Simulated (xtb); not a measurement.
## Geometry relaxation, with input and output: BSiH₂OF (part 1 of 3)

- system: BSiH₂OF, SMILES FB1O[SiH2]1
- method: GFN2-xTB, ALPB solvent thf (xtb 6.7.1 later snapshot)

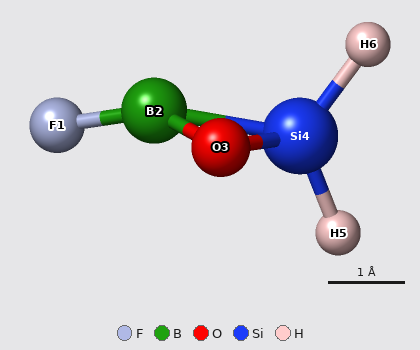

Fig. 1: The starting structure (ball-and-stick view, seen at a tilt; atoms are numbered from 1 in the order of the input). Bond lengths as drawn: B–F 1.49 Å, B–O 1.45 Å, B–Si 1.97 Å, H–Si 1.47 to 1.53 Å and O–Si 1.57 Å.

Input file (struc.tmol):
```
$coord
      0.539029259241     -4.599209772936      1.140211610720  f
      0.480515779518     -1.793459696385      1.242734922159  b
      1.901980998544      0.530584073190      0.892772761688  o
     -0.527630431257      1.237005272549     -0.655719847436  si
     -0.096748308402      1.393342314840     -3.401372853772  h
     -2.214082496109      3.108232868141      0.750412133815  h
$end
```

File .CHRG:
```
0
```

File .UHF:
```
0
```

Command:
```bash
xtb struc.tmol -o vtight --alpb thf --gfn 2 --molden --cma | tee run.log
```

Log:
```
* xtb version 6.7.1
   ID    Z sym.   atoms
    1    9 f      1
    2    5 b      2
    3    8 o      3
    4   14 si     4
    5    1 h      5, 6

           -------------------------------------------------
          |                Calculation Setup                |
           -------------------------------------------------

          program call               : xtb struc.tmol -o vtight --alpb thf --gfn 2 --molden --cma
          coordinate file            : struc.tmol
          omp threads                :                     1

           -------------------------------------------------
          |                 G F N 2 - x T B                 |
           -------------------------------------------------

      * Hamiltonian:
        H0-scaling (s, p, d)           1.850000    2.230000    2.230000
        zeta-weighting                 0.500000
      * Dispersion:
        s8                             2.700000
        a1                             0.520000
        a2                             5.000000
        s9                             5.000000
      * Repulsion:
        kExp                           1.500000    1.000000
        rExp                           1.000000
      * Coulomb:
        alpha                          2.000000
        third order                    shell-resolved
        anisotropic                    true
        a3                             3.000000
        a5                             4.000000
        cn-shift                       1.200000
        cn-exp                         4.000000
        max-rad                        5.000000

      * Solvation model:               ALPB
        Solvent                        thf
        Parameter file                 internal GFN2-xTB/ALPB
        Dielectric constant                7.6000E+00
        Reference state                gsolv [1 M gas/solution]
        Free energy shift                  5.3248E-03 Eh       3.3414E+00 kcal/mol
        Temperature                        2.9815E+02 K
        Density                            8.8300E-01 kg/L
        Solvent mass                       7.2106E+01 g/mol
        Interaction kernel             P16
        Born radius scaling (c1)           1.7311E+00
        Born radii integrator          GBOBC
        Born offset                        0.0000E+00 a0       0.0000E+00 AA
        H-bond correction              true
        Ion screening                  false
        Surface tension                    1.0000E-05 Eh       1.5569E+01 dyn/cm
        Grid points                               230 per atom

          ...................................................
          :                      SETUP                      :
          :.................................................:
          :  # basis functions                  24          :
          :  # atomic orbitals                  23          :
          :  # shells                           11          :
          :  # electrons                        22          :
          :  max. iterations                   250          :
          :  Hamiltonian                  GFN2-xTB          :
          :  restarted?                      false          :
          :  GBSA solvation                   true          :
          :  PC potential                    false          :
          :  electronic temp.          300.0000000     K    :
          :  accuracy                    1.0000000          :
          :  -> integral cutoff          0.2500000E+02      :
          :  -> integral neglect         0.1000000E-07      :
          :  -> SCF convergence          0.1000000E-05 Eh   :
          :  -> wf. convergence          0.1000000E-03 e    :
          :  Broyden damping             0.4000000          :
          :  net charge                          0          :
          :  unpaired electrons                  0          :
          ...................................................

 iter      E             dE          RMSdq      gap      omega  full diag
   1    -12.6621205 -0.126621E+02  0.116E+01    2.34       0.0  T
   2    -12.7215819 -0.594615E-01  0.996E+00    1.21       1.0  T
   3    -12.7897278 -0.681458E-01  0.454E+00    2.15       1.0  T
   4    -12.7937081 -0.398035E-02  0.392E+00    1.63       1.0  T
   5    -12.8284218 -0.347137E-01  0.202E+00    1.79       1.0  T
   6    -12.8379192 -0.949741E-02  0.373E-01    1.99       1.0  T
   7    -12.8383562 -0.436946E-03  0.215E-01    1.93       1.0  T
   8    -12.8384986 -0.142441E-03  0.379E-02    1.95       1.1  T
   9    -12.8384986  0.372832E-07  0.107E-02    1.95       3.8  T
  10    -12.8384990 -0.411120E-06  0.500E-03    1.95       8.2  T
  11    -12.8384990  0.119000E-07  0.301E-03    1.95      13.6  T
  12    -12.8384990 -0.378768E-07  0.106E-03    1.95      38.6  T
  13    -12.8384990 -0.226136E-08  0.176E-04    1.95     231.8  T
  14    -12.8384990 -0.869704E-11  0.163E-04    1.95     250.5  T

   *** convergence criteria satisfied after 14 iterations ***

         #    Occupation            Energy/Eh            Energy/eV
      -------------------------------------------------------------
         1        2.0000           -0.8013322             -21.8054
       ...           ...                  ...                  ...
         5        2.0000           -0.5371966             -14.6179
         6        2.0000           -0.5257984             -14.3077
         7        2.0000           -0.5108653             -13.9014
         8        2.0000           -0.5008026             -13.6275
         9        2.0000           -0.4953682             -13.4797
        10        2.0000           -0.4401738             -11.9777
        11        2.0000           -0.3584843              -9.7549 (HOMO)
        12                         -0.2868249              -7.8049 (LUMO)
        13                         -0.2073078              -5.6411
        14                         -0.1910514              -5.1988
        15                         -0.1472970              -4.0082
        16                         -0.1273910              -3.4665
       ...                                ...                  ...
        23                          0.9134095              24.8551
      -------------------------------------------------------------
                  HL-Gap            0.0716594 Eh            1.9500 eV
             Fermi-level           -0.3226546 Eh           -8.7799 eV

 SCC (total)                   0 d,  0 h,  0 min,  0.003 sec
 SCC setup                      ...        0 min,  0.000 sec (  4.540%)
 Dispersion                     ...        0 min,  0.000 sec (  0.841%)
 classical contributions        ...        0 min,  0.000 sec (  0.162%)
 integral evaluation            ...        0 min,  0.000 sec ( 12.361%)
 iterations                     ...        0 min,  0.002 sec ( 61.159%)
 molecular gradient             ...        0 min,  0.001 sec ( 19.436%)
 printout                       ...        0 min,  0.000 sec (  1.192%)

         :::::::::::::::::::::::::::::::::::::::::::::::::::::
         ::                     SUMMARY                     ::
         :::::::::::::::::::::::::::::::::::::::::::::::::::::
         :: total energy             -12.785443207369 Eh    ::
         :: w/o Gsasa/hb/shift       -12.784240358911 Eh    ::
         :: gradient norm              0.165872126999 Eh/a0 ::
         :: HOMO-LUMO gap              1.949952521513 eV    ::
         ::.................................................::
         :: SCC energy               -12.838498656306 Eh    ::
         :: -> isotropic ES            0.075552087071 Eh    ::
         :: -> anisotropic ES         -0.003058923988 Eh    ::
         :: -> anisotropic XC         -0.005026965923 Eh    ::
         :: -> dispersion             -0.002430801043 Eh    ::
         :: -> Gsolv                  -0.003637837081 Eh    ::
         ::    -> Gelec               -0.002434988623 Eh    ::
         ::    -> Gsasa               -0.006242909477 Eh    ::
         ::    -> Ghb                 -0.000284754426 Eh    ::
         ::    -> Gshift               0.005324815444 Eh    ::
         :: repulsion energy           0.053055448937 Eh    ::
         :: add. restraining           0.000000000000 Eh    ::
         :: total charge               0.000000000000 e     ::
         :::::::::::::::::::::::::::::::::::::::::::::::::::::

      -----------------------------------------------------------
     |                   =====================                   |
     |                        A N C O P T                        |
     |                   =====================                   |
     |               Approximate Normal Coordinate               |
     |                Rational Function Optimizer                |
      -----------------------------------------------------------

          ...................................................
          :                      SETUP                      :
          :.................................................:
          :   optimization level         verytight          :
          :   max. optcycles                   200          :
          :   ANC micro-cycles                  20          :
          :   degrees of freedom                12          :
          :.................................................:
          :   RF solver                   davidson          :
          :   write xtbopt.log                true          :
          :   linear?                        false          :
          :   energy convergence         0.1000000E-06 Eh   :
          :   grad. convergence          0.2000000E-03 Eh/α :
          :   maximum RF displ.          1.0000000          :
          :   Hlow (freq-cutoff)         0.1000000E-01      :
          :   Hmax (freq-cutoff)         5.0000000          :
          :   S6 in model hess.         20.0000000          :
          ...................................................

generating ANC from exact Hessian ...
Using Lindh-Hessian (1995)
 Shifting diagonal of input Hessian by    2.5993082947725933E-003
 Lowest  eigenvalues of input Hessian
    0.000000    0.000000    0.000000    0.000000    0.000000    0.000000
    0.010000    0.014366    0.040650    0.054371    0.077349    0.133672
    0.209496    0.412002    0.595015    0.691297    1.387940    1.935921
 Highest eigenvalues
    0.209496    0.412002    0.595015    0.691297    1.387940    1.935921

........................................................................
.............................. CYCLE    1 ..............................
........................................................................

 iter      E             dE          RMSdq      gap      omega  full diag
   1    -12.8384990 -0.128385E+02  0.326E-05    1.95       0.0  T
   2    -12.8384990  0.271783E-12  0.313E-05    1.95    1304.1  T
   3    -12.8384990 -0.447820E-11  0.698E-06    1.95    5852.8  T
     SCC iter.                  ...        0 min,  0.000 sec
     gradient                   ...        0 min,  0.001 sec
 * total energy  :   -12.7854432 Eh     change       -0.3954703E-10 Eh
   gradient norm :     0.1658723 Eh/α   predicted     0.0000000E+00 (-100.00%)
   displ. norm   :     0.4672240 α      lambda       -0.4592924E-01
   maximum displ.:     0.2974239 α      in ANC's #2, #7, #8, ...

........................................................................
.............................. CYCLE    2 ..............................
........................................................................

 iter      E             dE          RMSdq      gap      omega  full diag
   1    -12.8759040 -0.128759E+02  0.147E+00    2.82       0.0  T
   2    -12.8761246 -0.220620E-03  0.101E+00    2.84       1.0  T
   3    -12.8751940  0.930593E-03  0.445E-01    2.78       1.0  T
   4    -12.8761289 -0.934833E-03  0.261E-01    2.84       1.0  T
   5    -12.8762806 -0.151696E-03  0.775E-02    2.82       1.0  T
   6    -12.8762824 -0.179071E-05  0.362E-02    2.82       1.1  T
   7    -12.8762832 -0.865067E-06  0.758E-03    2.82       5.4  T
   8    -12.8762833 -0.239746E-07  0.137E-03    2.82      29.7  T
   9    -12.8762833 -0.987299E-10  0.669E-04    2.82      61.1  T
  10    -12.8762833 -0.339288E-09  0.925E-05    2.82     441.5  T
     SCC iter.                  ...        0 min,  0.001 sec
     gradient                   ...        0 min,  0.000 sec
 * total energy  :   -12.8196265 Eh     change       -0.3418329E-01 Eh
   gradient norm :     0.1031120 Eh/α   predicted    -0.2797775E-01 ( -18.15%)
   displ. norm   :     0.4114749 α      lambda       -0.3328807E-01
   maximum displ.:     0.2680817 α      in ANC's #8, #7, #9, ...

........................................................................
.............................. CYCLE    3 ..............................
........................................................................

 iter      E             dE          RMSdq      gap      omega  full diag
   1    -12.9132640 -0.129133E+02  0.157E+00    3.49       0.0  T
   2    -12.9145626 -0.129860E-02  0.895E-01    3.44       1.0  T
   3    -12.9141590  0.403573E-03  0.683E-01    3.48       1.0  T
   4    -12.9150247 -0.865677E-03  0.208E-01    3.45       1.0  T
   5    -12.9150515 -0.268166E-04  0.699E-02    3.45       1.0  T
   6    -12.9150522 -0.731154E-06  0.418E-02    3.45       1.0  T
   7    -12.9150528 -0.511222E-06  0.999E-03    3.45       4.1  T
   8    -12.9150528 -0.484707E-07  0.430E-03    3.45       9.5  T
   9    -12.9150528 -0.861222E-08  0.229E-03    3.45      17.8  T
  10    -12.9150528 -0.826645E-08  0.241E-04    3.45     169.4  T
  11    -12.9150528 -0.114024E-10  0.443E-05    3.45     920.9  T
     SCC iter.                  ...        0 min,  0.001 sec
     gradient                   ...        0 min,  0.000 sec
 * total energy  :   -12.8373413 Eh     change       -0.1771477E-01 Eh
   gradient norm :     0.0447230 Eh/α   predicted    -0.1946207E-01 (   9.86%)
   displ. norm   :     0.4767618 α      lambda       -0.9292229E-02
   maximum displ.:     0.4552402 α      in ANC's #2, #3, #5, ...

........................................................................
.............................. CYCLE    4 ..............................
........................................................................

 iter      E             dE          RMSdq      gap      omega  full diag
   1    -12.9050792 -0.129051E+02  0.166E+00    3.62       0.0  T
   2    -12.9051919 -0.112726E-03  0.113E+00    3.61       1.0  T
   3    -12.9036911  0.150085E-02  0.677E-01    3.66       1.0  T
   4    -12.9054008 -0.170976E-02  0.147E-01    3.63       1.0  T
   5    -12.9054104 -0.956276E-05  0.611E-02    3.63       1.0  T
   6    -12.9054109 -0.517944E-06  0.213E-02    3.63       1.9  T
   7    -12.9054110 -0.929577E-07  0.138E-02    3.63       3.0  T
   8    -12.9054113 -0.270064E-06  0.297E-03    3.63      13.7  T
   9    -12.9054113 -0.834057E-08  0.107E-03    3.63      38.0  T
  10    -12.9054113 -0.713589E-09  0.348E-04    3.63     117.2  T
  11    -12.9054113 -0.184473E-09  0.400E-05    3.63    1021.0  T
     SCC iter.                  ...        0 min,  0.001 sec
     gradient                   ...        0 min,  0.000 sec
 * total energy  :   -12.8415005 Eh     change       -0.4159194E-02 Eh
   gradient norm :     0.0342185 Eh/α   predicted    -0.5702184E-02 (  37.10%)
   displ. norm   :     0.2354418 α      lambda       -0.3174514E-02
   maximum displ.:     0.1951769 α      in ANC's #1, #3, #2, ...

........................................................................
.............................. CYCLE    5 ..............................
........................................................................
```

Cost: the xtb run behind this (6 atoms in its input) took 0.05 s of wall time on one thread of Arm Neoverse V2. The host was shared with other jobs.
